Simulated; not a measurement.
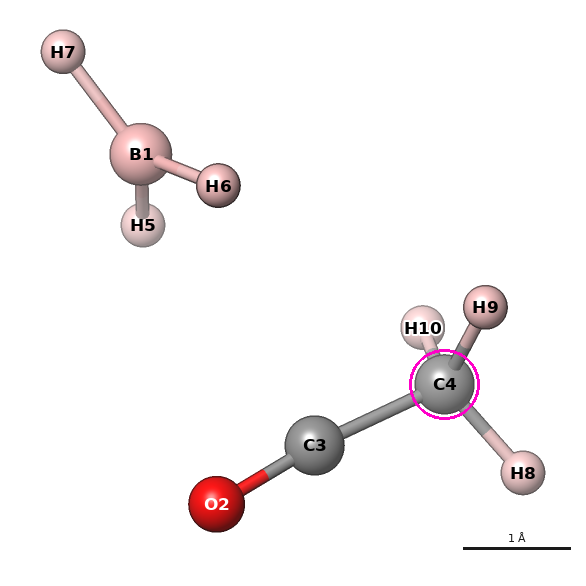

Orthographic view. Distant atoms are faded towards the background colour. State: charge +1, singlet. The computed structure is the end point of a PBE-D4/def2-SVP optimisation. No frequency run is at hand to confirm it as a minimum.

Question: Name the neighbours of the circled atom.

Answer: The circled atom is C4; it is bonded to C3, H8, H9, H10.

Question: Of B1 and H5, which is nearer the viewer?

Answer: B1; the bond to H5 points away from the viewer, so it looks shorter than its 1.22 Å.

Question: Which two atoms are farthest apart in space?

Answer: H7 and H8, 5.84 Å.

Time and hardware: the calculation behind this (10 atoms in its input) took 1.7 min (wall time) on 2 threads of Arm Neoverse V2. The host was shared with other jobs. The program was a development build.
